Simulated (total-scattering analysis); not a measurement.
# Heating zinc-blende SiC: energy and volume

512 atoms of zinc-blende SiC were heated step by step at zero pressure. The method: classical molecular dynamics, Vashishta potential (Vashishta, Kalia, Nakano and Rino, J. Appl. Phys. 101, 103515 (2007)). Each point is an average over 3.1 ps; the energy holds the mean potential energy and 3/2 kT of motion. The run at 2800 K is left out, neither a sound crystal nor a full liquid.

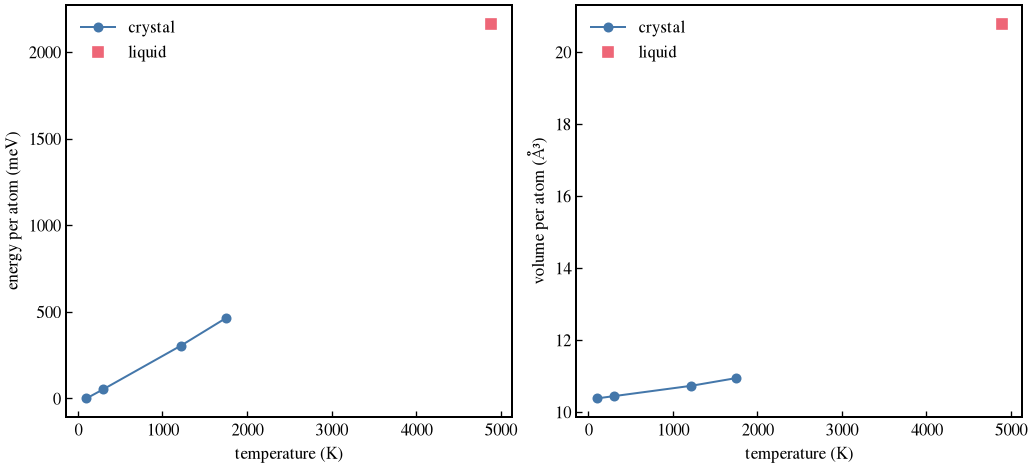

In the crystal the energy rises in a nearly straight line. Up to 1220 K its slope is 3.17 k per atom (k is Boltzmann's constant). Classical mechanics gives 3 k for atoms on harmonic springs, half in motion and half in the springs: the rule of Dulong and Petit. The small difference comes from forces that aren't quite harmonic. Quantum effects, which this run leaves out, would lower it at low temperature. The volume per atom grows with it. A straight line up to 1220 K means a linear expansion coefficient of 10.0 × 10⁻⁶ per K (a third of the relative slope of the volume). That is this potential's value, not a measured one. The crystal still holds at 1750 K, and the run at 4890 K is liquid. A periodic crystal has no surface where melting could begin and overheats, so these runs only say that the potential's melting point lies below 4890 K.

| T (K) | state | energy from the first point (meV/atom) | volume (Å³/atom) |
| --- | --- | --- | --- |
| 100 | crystal | 0.0 | 10.376 |
| 300 | crystal | 53.1 | 10.438 |
| 1220 | crystal | 305.3 | 10.727 |
| 1750 | crystal | 463.7 | 10.941 |
| 4890 | liquid | 2163.1 | 20.786 |

Unless a measurement is named, the values are calculated.

Measured cost: 3.1 min on 1 thread of Arm Neoverse V2, shared host (LAMMPS, dynamics of 92006 steps in all, SiC, 512 atoms).
